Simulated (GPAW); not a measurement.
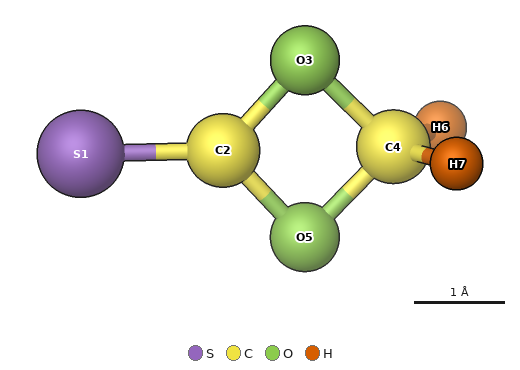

Figure 1. The input geometry (ball-and-stick view, seen at a tilt; atoms are numbered from 1 in the order of the input).

**Run report: C2H2O2S, atomisation calculation**

C2H2O2S, SMILES S=C1OCO1, computed with PBE/plane waves, scalar-relativistic datasets (GPAW 26.7.0).

The geometry comes from this level: GFN2-xTB.

### Input (run_atomise.py)
```python
from ase import Atoms
from ase.io import read
from gpaw import GPAW, PW

mol = read('run.xyz')
mol.center(vacuum=4.5)

calc = GPAW(mode={'name': 'pw', 'ecut': 600},
            xc='PBE',
            maxiter=100,
            symmetry='off',
            txt='-')
mol.calc = calc

e = mol.get_potential_energy()
e_mol = {'PBE': e}

e_atom = {}
for symbol in sorted(set(mol.symbols)):
    atom = Atoms(symbol, cell=mol.cell, pbc=mol.pbc)
    atom.center()
    atom.calc = GPAW(mode=PW(600),
                     xc='PBE',
                     maxiter=150,
                     symmetry='off',
                     hund=True,
                     txt=f'{symbol}_atom.txt')
    e = atom.get_potential_energy()
    e_atom[symbol] = {'PBE': e}

atomisation = {xc: sum(e_atom[x][xc] for x in mol.symbols) - e_mol[xc] for xc in e_mol}
for xc, de in atomisation.items():
    print(f'{xc:32} {de:9.3f} eV')
```

### File run.xyz
```
7

S     -1.147400    -2.352310    -0.003270
C     -0.452390    -0.922140    -0.001310
O     -0.838950     0.287910    -0.495210
C      0.385420     0.789540     0.001160
O      0.740320    -0.486450     0.495990
H      1.055660     1.146010    -0.786820
H      0.257340     1.537450     0.789460
```

Machine: 1 thread of Intel Xeon (Granite Rapids), 12 GiB of memory available, shared host.

Launched with:
```bash
OMP_NUM_THREADS=1 python run_atomise.py
```

### What the program printed
```
__  _  _
 | _ |_)|_||  |
 |__||  | ||/\| - 26.7.0

units:  Angstrom and eV
cores:  1
OpenMP: False

Versions:
  Python: 3.12.14
  ASE:    3.29.0
  Numpy:  2.5.5
  Scipy:  1.18.1
  Libxc:  7.0.0

        _gpaw.cpython-312-x86_64-linux-gnu.so

Input parameters:
  mode=PW(ecut=600),
  maxiter=100,
  symmetry=Symmetry(point_group=False, time_reversal=False),
  xc=XC(name='PBE')

Diagonalizing LCAO Hamiltonian
Converting LCAO to pw mode
         .---------------------------.
        /|                           |
       / |                           |
      /  |                           |
     /   |                           |
    /    |                           |
   /     |                           |
  /      |                           |
 *       |           H               |
 |       |                           |
 |       |           O               |
 |       |       OC    H             |
 |       |     S                     |
 |       .---------------------------.
 |      /                           /
 |     /                           /
 |    /                           /
 |   /                           /
 |  /                           /
 | /                           /
 |/                           /
 *---------------------------*

Atoms  # Å, Bohr magnetons
|   | symbol |        x |        y |        z |    initial magnetic moments |
|---|--------|----------|----------|----------|-----------------------------|
| 0 |      S | 4.500000 | 4.500000 | 5.283550 | ( 0.0000,  0.0000,  0.0000) |
| 1 |      C | 5.195010 | 5.930170 | 5.285510 | ( 0.0000,  0.0000,  0.0000) |
| 2 |      O | 4.808450 | 7.140220 | 4.791610 | ( 0.0000,  0.0000,  0.0000) |
| 3 |      C | 6.032820 | 7.641850 | 5.287980 | ( 0.0000,  0.0000,  0.0000) |
| 4 |      O | 6.387720 | 6.365860 | 5.782810 | ( 0.0000,  0.0000,  0.0000) |
| 5 |      H | 6.703060 | 7.998320 | 4.500000 | ( 0.0000,  0.0000,  0.0000) |
| 6 |      H | 5.904740 | 8.389760 | 6.076280 | ( 0.0000,  0.0000,  0.0000) |

Unit cell  # Å
| periodic |         x |         y |         z |   lengths |    angles |
|----------|-----------|-----------|-----------|-----------|-----------|
|       no | 11.203060 |  0.000000 |  0.000000 | 11.203060 | 90.000000 |
|       no |  0.000000 | 12.889760 |  0.000000 | 12.889760 | 90.000000 |
|       no |  0.000000 |  0.000000 | 10.576280 | 10.576280 | 90.000000 |

Number of symmetries: 1
Symmetry operations  # r_c * U_cc + t_c -> r_c
|   | kind |            matrix            |
|---|------|------------------------------|
| 0 |  E   |  1, 0, 0,  0, 1, 0,  0, 0, 1 |

BZ-sampling:
  Number of BZ points: 1
  Number of IBZ points: 1

  Monkhorst-Pack size: [1, 1, 1]
  Monkhorst-Pack shift: [0, 0, 0]

K-points  # in reciprocal-cell coordinates
|   |                                coordinates |     weight |
|---|--------------------------------------------|------------|
| 0 | (  0.00000000,   0.00000000,   0.00000000) | 1.00000000 |

Plane wave coefficients: 25489
Cutoff: 600.0 eV

Spin-components: 1 (collinear spins)
Bands:           21
Projectors:      31
Spin-degeneracy: 2
Datatype:        float64

  Storage: CPU
  Wave functions: 8_564_304 bytes (8_564_304 per core)
  Projectors: 13_866_016 bytes (13_866_016 per core)

Parallelization:
  kpt:    1
  domain: 1
  band:   1

Density:
  Valence electrons: 28.0
  Components: 1
  Grid points: [64 75 60]
  Charge: 0.0  # |e|

Potential:
  Grid points: [64 75 60]

species:
  S:
    name:    Sulfur
    Z:       16.0
    valence: 6
    core:    10
    charge:  0.0  # [|e|]
    file:    S.PBE.gz
    compensation charges:
      type: gauss
      rc: 0.24  # [Å]
      lmax: 2
    cutoffs:
      filter: 1.77  # [Å]
      core: 1.66  # [Å]
    projectors
    | kind |    occ | energy [eV] | rcut [Å] |
    |------|--------|-------------|----------|
    |   3s |  2.000 |     -17.254 |    0.974 |
    |   3p |  4.000 |      -7.008 |    0.979 |
    |    s |        |       9.957 |    0.974 |
    |    p |        |      20.203 |    0.979 |
    |    d |        |       0.000 |    0.900 |

    Using partial waves for S as LCAO basis

  C:
    name:    Carbon
    Z:       6.0
    valence: 4
    core:    2
    charge:  0.0  # [|e|]
    file:    C.PBE.gz
    compensation charges:
      type: gauss
      rc: 0.20  # [Å]
      lmax: 2
    cutoffs:
      filter: 1.14  # [Å]
      core: 1.14  # [Å]
    projectors
    | kind |    occ | energy [eV] | rcut [Å] |
    |------|--------|-------------|----------|
    |   2s |  2.000 |     -13.751 |    0.635 |
    |   2p |  2.000 |      -5.284 |    0.635 |
    |    s |        |      13.461 |    0.635 |
    |    p |        |      21.927 |    0.635 |
    |    d |        |       0.000 |    0.635 |

    Using partial waves for C as LCAO basis

  O:
    name:    Oxygen
    Z:       8.0
    valence: 6
    core:    2
    charge:  0.0  # [|e|]
    file:    O.PBE.gz
    compensation charges:
      type: gauss
      rc: 0.21  # [Å]
      lmax: 2
    cutoffs:
      filter: 1.17  # [Å]
      core: 0.83  # [Å]
    projectors
    | kind |    occ | energy [eV] | rcut [Å] |
    |------|--------|-------------|----------|
    |   2s |  2.000 |     -23.961 |    0.688 |
    |   2p |  4.000 |      -9.029 |    0.598 |
    |    s |        |       3.251 |    0.688 |
    |    p |        |      18.182 |    0.598 |
    |    d |        |       0.000 |    0.619 |

    Using partial waves for O as LCAO basis

  H:
    name:    Hydrogen
    Z:       1.0
    valence: 1
    core:    0
    charge:  0.0  # [|e|]
    file:    H.PBE.gz
    compensation charges:
      type: gauss
      rc: 0.15  # [Å]
      lmax: 2
    cutoffs:
      filter: 0.85  # [Å]
      core: 0.53  # [Å]
    projectors
    | kind |    occ | energy [eV] | rcut [Å] |
    |------|--------|-------------|----------|
    |   1s |  1.000 |      -6.494 |    0.476 |
    |    s |        |      20.717 |    0.476 |
    |    p |        |       0.000 |    0.476 |

    Using partial waves for H as LCAO basis

Reference energy: -17019.561055  # eV

eigensolver:
  PPCG
  Converge bands: occupied
  niter=2

density mixing:
  MSR1-Mixer
  Pratt-step length: 0.05
  Maximum mixing coefficient: 0.75
  Old densities: 10
  SVD Regularization: 0.005
  Good broyden scale: 1.0
  Trust region scale: 1.0
  Backstep threshold: 4.0
  History deletion threshold: 6.0
  Fourier metric: weight=20.0, sigma=0.015

occupation numbers:
  # Zero width

poisson solver:
  ecut: 4800.0  # eV

xc functional:
  name: PBE with 2 nearest neighbor stencil

Initialization done in: 2.551 s

convergence criteria:
- Maximum [total energy] change in last 3 cyles: 0.0005 eV / valence electron
- Maximum integral of absolute [dens]ity change: 0.0001 electrons / valence electron
- Maximum integral of absolute [eigenst]ate change: 4e-08 eV^2 / valence electron
maximum number of iterations: 100

SCF iterations
|iter     |     time |      energy | eigst |  dens |
|---------|----------|-------------|-------|-------|
|iter:   1| 00:00:03 |  -43.437015 | +0.46 |       |
|iter:   2| 00:00:04 |  -43.152921 | -1.29 | -0.85 |
|iter:   3| 00:00:05 |  -41.621730 | -1.10 | -0.88 |
|iter:   4| 00:00:06 |  -41.580788 | -1.57 | -1.39 |
|iter:   5| 00:00:07 |  -41.548027 | -2.16 | -1.74 |
|iter:   6| 00:00:08 |  -41.548529 | -3.37 | -2.11 |
|iter:   7| 00:00:10 |  -41.548516c| -4.30 | -2.47 |
|iter:   8| 00:00:11 |  -41.548579c| -5.25 | -2.96 |
|iter:   9| 00:00:12 |  -41.548580c| -6.16 | -3.65 |
|iter:  10| 00:00:13 |  -41.548580c| -7.26 | -4.14c|
|iter:  11| 00:00:14 |  -41.548580c| -8.11c| -4.61c|

Converged in 11 steps
SCF loop duration: 11.690 s (1.063 s/step)
Energy contributions relative to reference atoms: (reference = -17019.561055)

Energy contributions:
  Kinetic:          48.698979
  Coulomb:         -50.148404
  Zero:              0.402839
  External:          0.000000
  Xc:              -40.501993
  Entropy:           0.000000
  Spinorbit:         0.000000
  ----------------------------
  Free energy:     -41.548580
  Extrapolated:    -41.548580

dipole moment: (0.334452, 0.682531, 0.000819)  # |e|*Ang

Fermi level: -3.724
Eigenvalues  # (at kpt = [0.000, 0.000, 0.000])
| band index |      eig [eV] | occ [0-2] |
|------------|---------------|-----------|
|          0 |       -30.435 |     2.000 |
|        ... |               |           |
|          6 |       -13.610 |     2.000 |
|          7 |       -12.538 |     2.000 |
|          8 |        -9.650 |     2.000 |
|          9 |        -9.564 |     2.000 |
|         10 |        -8.966 |     2.000 |
|         11 |        -8.456 |     2.000 |
|         12 |        -6.194 |     2.000 |
|         13 |        -5.734 |     2.000 |
|         14 |        -1.713 |     0.000 |
|         15 |        -0.442 |     0.000 |
|         16 |        -0.218 |     0.000 |
|         17 |         0.342 |     0.000 |
|         18 |         0.604 |     0.000 |
|         19 |         0.697 |     0.000 |
|         20 |         1.084 |     0.000 |

Gap: 4.021 eV
Transition (v -> c):
  (s=0, k=0, n=13, [0.00, 0.00, 0.00]) -> (s=0, k=0, n=14, [0.00, 0.00, 0.00])
No difference between direct/indirect transitions
vacuum-level: 0.394  # V
PBE                                 31.534 eV
```

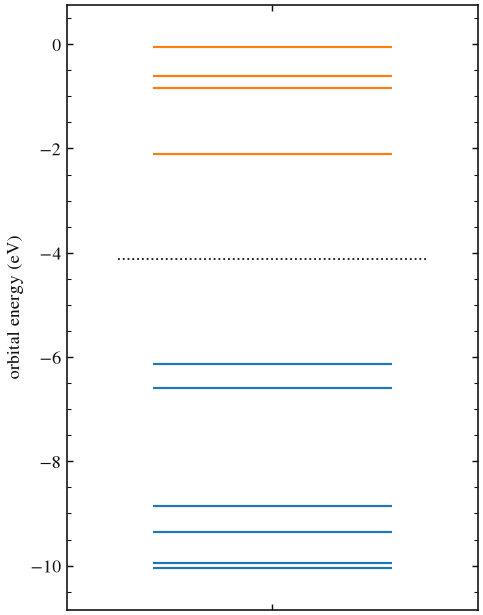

Figure 2. Orbital energies near the frontier; the dotted line parts filled from empty levels, and levels within 0.02 eV of each other stand side by side. Highest filled −6.13 eV, lowest empty −2.11 eV, 4.02 eV apart.

### Key numbers

```json
{"quantity": "outcome", "value": "converged"}
{"quantity": "energy relative to the program's reference atoms", "value": "−41.5486 eV"}
{"quantity": "atomisation energy", "value": "31.534 eV"}
{"quantity": "HOMO", "value": "−6.13 eV"}
{"quantity": "LUMO", "value": "−2.11 eV"}
{"quantity": "dipole moment", "value": "3.65 D"}
{"quantity": "wall time", "value": "48 s"}
{"quantity": "peak memory", "value": "1.2 GiB"}
```
